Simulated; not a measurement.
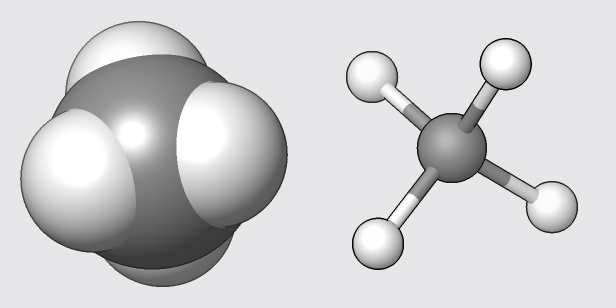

The same structure drawn twice, from different directions. Colours: hydrogen white, carbon grey.

Give the formula.

CH₄, 5 atoms: 1 carbon and 4 hydrogen.

How many atoms are distinct by symmetry?

2: 4 H, 1 C.

Which point group does it belong to?

Td.

How many bonds of each kind are drawn?

4 C–H. Sticks follow a distance rule.

The parts below concern this one geometry. Atoms keep their numbers from picture to picture. The computed structure is the end point of a PBE0-D4/def2-TZVP optimisation.

**Electronic properties**

Properties computed with RKS PBE0-D4/def2-TZVPP.

What does the calculation give?

- HOMO energy (Kohn–Sham orbital): −10.98 eV
- LUMO energy (Kohn–Sham orbital): 1.70 eV
- HOMO–LUMO gap: 12.68 eV

**Vibrations**

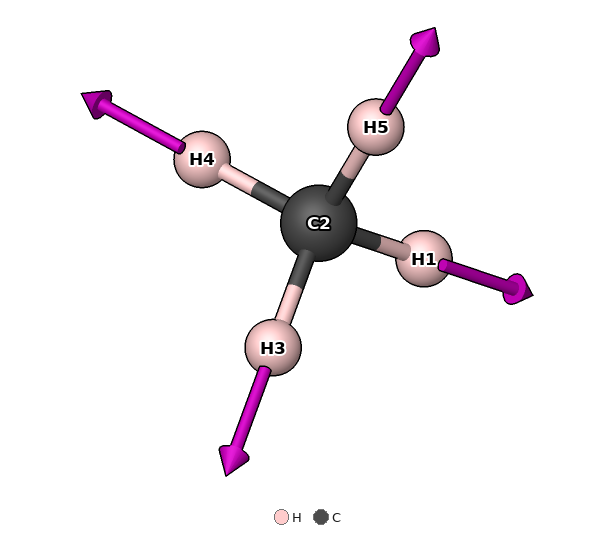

The arrows show one normal mode. Harmonic vibrations computed with RKS PBE0-D4/def2-TZVP at a stationary point of the same level.

Describe the motion.

Mostly in-phase stretching of 4 C–H bonds.

Estimate its harmonic wavenumber.

3047 cm⁻¹; it is mode 6 of 9 counted from the lowest.

**Charges**

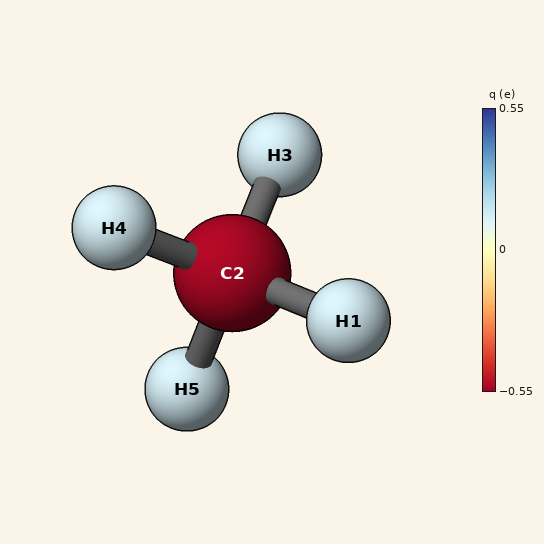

Atoms are coloured by their Mulliken charges. Method: RKS PBE0-D4/def2-TZVP.

Give the Mulliken charges atom by atom.

| atom | value (e) |
| --- | --- |
| H1 | 0.13 |
| C2 | −0.53 |
| H3 | 0.13 |
| H4 | 0.13 |
| H5 | 0.13 |

Mulliken values depend strongly on the basis set and can even reverse the polarity of a bond.

Wall time of the runs with 5 atoms in the input: PBE0-D4/def2-TZVPP, 0.2 s; PBE0-D4/def2-TZVP relaxation, 0.5 s; PBE0-D4/def2-TZVP vibrational analysis, 1.4 s. They ran on 8 threads of Intel Xeon Platinum 8488C. Launch command: `dft run in.yaml --threads 8 --pin off --events-out ev --progress --plain --max-ram 19148MiB`. The times give a sense of scale, and aren't a controlled comparison. The hosts were shared with other jobs. The program was a development build.
